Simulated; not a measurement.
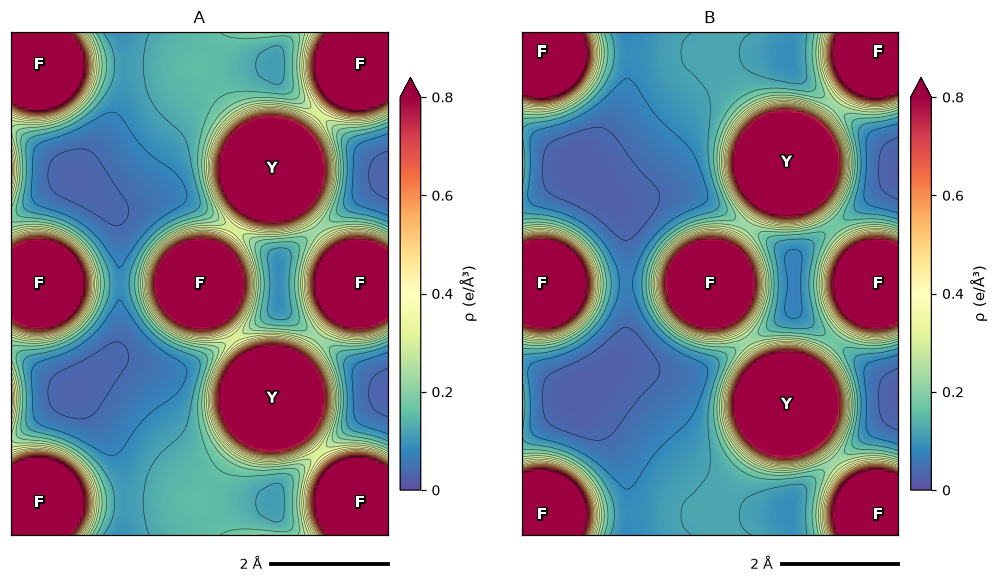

Y₂F₃. The valence electron density of two cells that differ in size and shape, on the (011) plane of each (indices in the axes of the calculation cell), at one length scale and on one colour scale: B has 18.1 Å³ an atom and A 15.5.

Space group P4₂/mcm; a generated structure, not necessarily the stable one.

Level of theory: DFT PBE, scalar-relativistic, plane waves, PAW.

The density is the valence pseudo-density of a PAW calculation; it isn't the true density close to the nuclei.

### What does the compression do to the bonding and the properties?

From the larger cell to the smaller, the shortest Y–F contact goes from 2.46 to 2.33 Å, and the density at its midpoint from 0.23 to 0.32 e/Å³; the pressure goes from −7 to 6 GPa.

Time and hardware: of two timed runs behind this (PBE fixed-volume relaxation; inputs of 10 atoms), the shorter needed 82 s of wall time and the longer 1.7 min, on one thread of Arm Neoverse V2. The hosts were shared with other jobs. The program was a development build.
